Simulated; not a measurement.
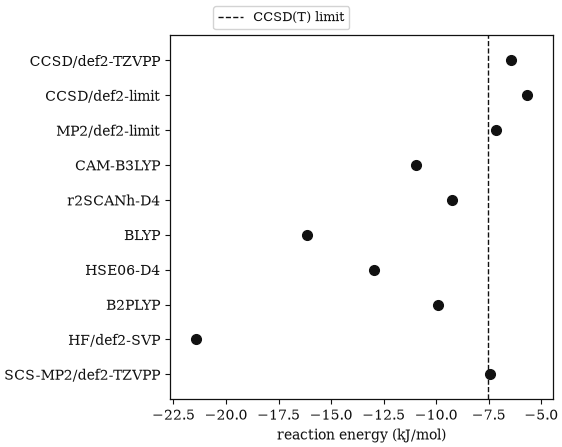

Electronic reaction energy of SiH₃O₃F (O[Si](O)(O)F) + CH₅BS (CBS) → CH₅FO₂Si (C[Si](O)(O)F) + BH₃SO (OBS) (SMILES in brackets) at several levels (functionals in def2-TZVPP unless a basis is named), isolated molecules at PBE0-D4 triple-zeta geometries, minima by their frequencies, no zero-point or thermal terms. The line is frozen-core CCSD(T) at the basis limit (MP2 extrapolated from triple and quadruple zeta, plus CCSD(T) less MP2 in a smaller set). B2PLYP holds a correlation term that converges slowly with the basis, so part of the distance to the limit is basis error. No dispersion term is added to CAM-B3LYP, BLYP and B2PLYP. The distance of CCSD/def2-TZVPP, HF/def2-SVP and SCS-MP2/def2-TZVPP to the limit includes basis error.

Which level comes closest to the line (CCSD(T) limit), and which misses most?

Answer. Closest SCS-MP2/def2-TZVPP (−7.4 kJ/mol), against −7.5 kJ/mol; farthest HF/def2-SVP (−21.4 kJ/mol).

Give the values.

Answer.
| level | kJ/mol | less CCSD(T) limit |
| --- | --- | --- |
| CCSD/def2-TZVPP | −6.4 | 1.1 |
| CCSD/def2-limit | −5.7 | 1.8 |
| MP2/def2-limit | −7.2 | 0.4 |
| CAM-B3LYP | −10.9 | −3.4 |
| r2SCANh-D4 | −9.2 | −1.7 |
| BLYP | −16.1 | −8.6 |
| HSE06-D4 | −12.9 | −5.4 |
| B2PLYP | −9.9 | −2.4 |
| HF/def2-SVP | −21.4 | −13.9 |
| SCS-MP2/def2-TZVPP | −7.4 | 0.1 |
| CCSD(T) limit | −7.5 | 0.0 |
